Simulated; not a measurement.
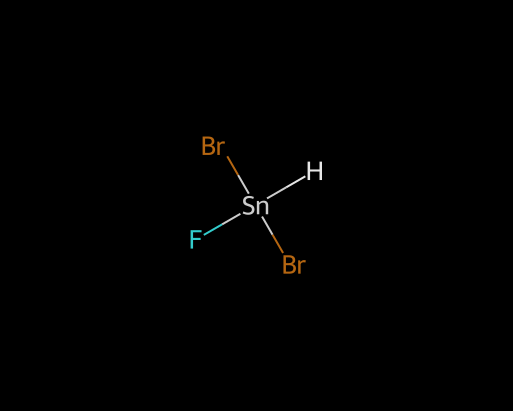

A structural formula.

Question: Transcribe the drawing into SMILES.

Answer: [F][SnH]([Br])[Br]

Question: Give the formula, hydrogens included.

Answer: Br2FHSn.

Question: An optimisation with PBE0-D4/def2-TZVP gave a structure of which point group?

Answer: Cs.

The parts below concern this one geometry. Atoms keep their numbers from picture to picture. The computed structure is the end point of a PBE0-D4/def2-TZVP optimisation.

## Geometry

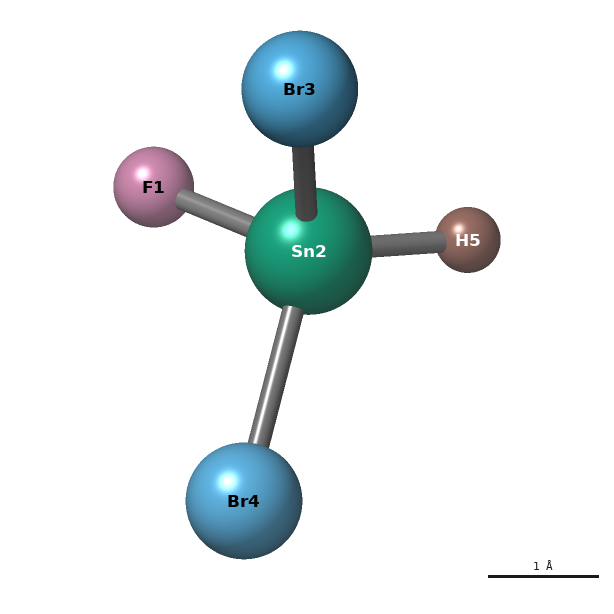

Question: How are the neighbours of atom 2 arranged?

Answer: Sn2 has 4 neighbours (F1 at 1.90, Br3 at 2.44, Br4 at 2.44, H5 at 1.69 Å); the arrangement is tetrahedral.

## Vibrations

Harmonic vibrations computed with RKS PBE0-D4/def2-TZVP, core potentials on Sn at a stationary point of the same level.

Question: How many vibrational modes are there, and where do they lie?

Answer: 9 modes: 74, 134, 136, 261, 286, 543, 545, 639, 1993 cm⁻¹.

## Levels of theory compared

Program: an electronic-structure code.

Tabulate dipole (D), HOMO–LUMO gap (eV), HOMO energy (eV) at these levels: B3LYP-D4/def2-TZVPP; PBE-D4/def2-TZVPP; r2SCAN-D4/def2-TZVPP; ωB97M-V/def2-TZVPP.

| level | dipole (D) | HOMO–LUMO gap (eV) | HOMO energy (eV) |
| --- | --- | --- | --- |
| B3LYP-D4/def2-TZVPP | 2.28 | 5.89 | −8.63 |
| PBE-D4/def2-TZVPP | 2.14 | 4.30 | −7.61 |
| r2SCAN-D4/def2-TZVPP | 2.24 | 4.84 | −7.97 |
| ωB97M-V/def2-TZVPP | 2.31 | 10.65 | −11.10 |

## Charges

The questions are on Mulliken charges. Properties computed with RKS PBE0-D4/def2-TZVP, core potentials on Sn.

Question: Which atom carries the highest charge (most positive or least negative)?

Answer: Sn2 (1.03 e).

Question: And the lowest?

Answer: F1 (−0.46 e).

List the Mulliken charges.

```
atom  value (e)
  F1      −0.46
 Sn2       1.03
 Br3      −0.29
 Br4      −0.29
  H5       0.01
```

Mulliken values depend strongly on the basis set and can even reverse the polarity of a bond.

Wall time of the runs with 5 atoms in the input: PBE-D4/def2-TZVPP single point, 2.3 s; B3LYP-D4/def2-TZVPP single point, 4.8 s; r2SCAN-D4/def2-TZVPP single point, 5 s; wB97M-V/def2-TZVPP single point, 12 s; PBE0-D4/def2-TZVP relaxation, 28 s; PBE0-D4/def2-TZVP vibrational analysis, 1.7 min. They ran on 4 threads (processor not recorded). The times give a sense of scale, and aren't a controlled comparison. The program was a development build.
